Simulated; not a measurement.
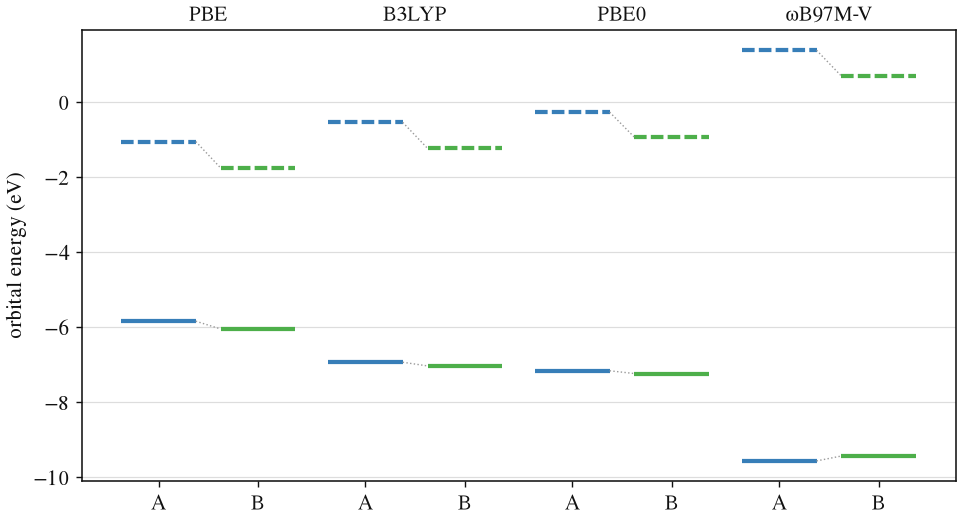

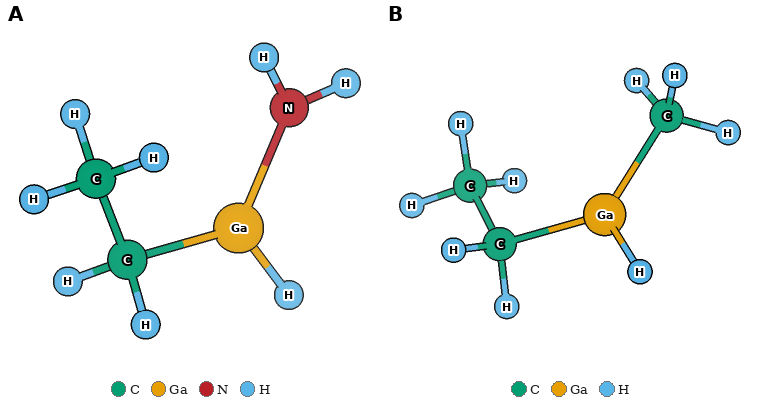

One change: A, C₂H₈GaN (SMILES C[CH2][GaH][NH2]), becomes B, C₃H₉Ga (SMILES C[CH2][GaH][CH3]). NH₂ on Ga is replaced by CH₃. HOMO (solid) and LUMO (dashed) computed in def2-TZVPP at PBE0-D4/def2-TZVP geometries, both minima by their frequencies, gas phase. Empty levels above zero depend strongly on the basis.

What does the change do to HOMO and LUMO?

Answer. PBE: the HOMO falls by 0.21 eV, the LUMO falls by 0.70 eV, and the separation goes from 4.79 to 4.29 eV. B3LYP: the HOMO falls by 0.10 eV, the LUMO falls by 0.69 eV, and the separation goes from 6.39 to 5.80 eV. PBE0: the HOMO falls by 0.07 eV, the LUMO falls by 0.67 eV, and the separation goes from 6.89 to 6.30 eV. ωB97M-V: the HOMO rises by 0.13 eV, the LUMO falls by 0.69 eV, and the separation goes from 10.95 to 10.13 eV.

Do the functionals agree on the effect?

Answer. Not on every direction; the HOMO shift lies between −0.21 and 0.13 eV and the LUMO shift between −0.70 and −0.67 eV, while the separations themselves differ by up to 6.2 eV between functionals.

Note: one conformer of each flexible molecule.
